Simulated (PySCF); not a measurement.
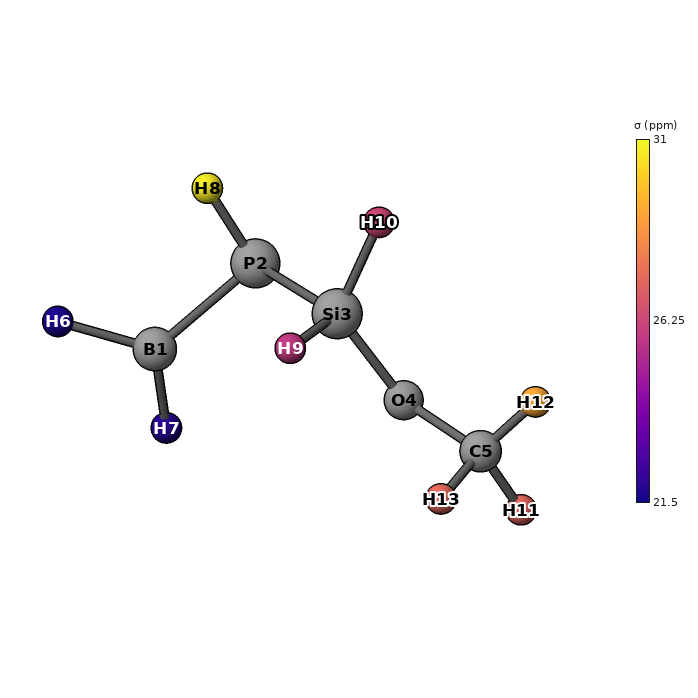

Atoms are coloured by their isotropic NMR shieldings (H only, the others grey). Geometry: a distorted geometry made from a computed GFN2-xTB structure, not a minimum. Level of theory: GIAO PBE0/pcSseg-1 NMR shielding, non-relativistic, gas phase (PySCF 2.14.0).

List the isotropic NMR shieldings of the H atoms.

| atom | σ (ppm) |
| --- | --- |
| H6 | 21.77 |
| H7 | 21.93 |
| H8 | 30.68 |
| H9 | 25.85 |
| H10 | 26.30 |
| H11 | 27.38 |
| H12 | 29.08 |
| H13 | 27.37 |

The PBE0/pcSseg-1 NMR shielding run behind this (13 atoms in its input) took 9.4 s on one thread (processor not recorded).
